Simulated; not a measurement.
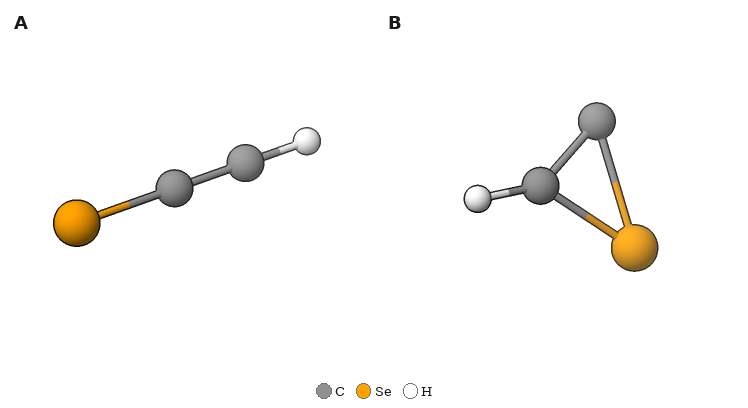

2 stationary structures of one formula. State: charge +1, singlet. Geometries: PBE0-D4/def2-TZVP. Electronic energies: RHF-CCSD(T) (frozen core)/def2-TZVPP, without zero-point energy. No frequency run is at hand to confirm each as a minimum.

> Rank them by energy, lowest first.

A is lowest (C∞v); B lies 9.5 kcal/mol above it (Cs).

Give E(B) − E(A) in kcal/mol at these levels too: ωB97M-V/def2-TZVPP; RHF-CCSD(T) (frozen core)/def2-TZVPP; PBE0-D4/def2-TZVPP; B3LYP-D4/def2-TZVPP; PBE0-D4/def2-TZVP; PBE-D4/def2-TZVPP; r2SCAN-D4/def2-TZVPP.

```csv
level,E(B) − E(A) (kcal/mol)
ωB97M-V/def2-TZVPP,+9.4
RHF-CCSD(T) (frozen core)/def2-TZVPP,+9.5
PBE0-D4/def2-TZVPP,+9.9
B3LYP-D4/def2-TZVPP,+15.2
PBE0-D4/def2-TZVP,+9.9
PBE-D4/def2-TZVPP,+12.1
r2SCAN-D4/def2-TZVPP,+11.2
```

Timing: 14 timed runs behind this (inputs of 4 atoms) took 1.2 to 96 s of wall time each (median 11 s), on 2 threads of Arm Neoverse V1 or Arm Neoverse V2. The hosts were shared, and the program was a development build.
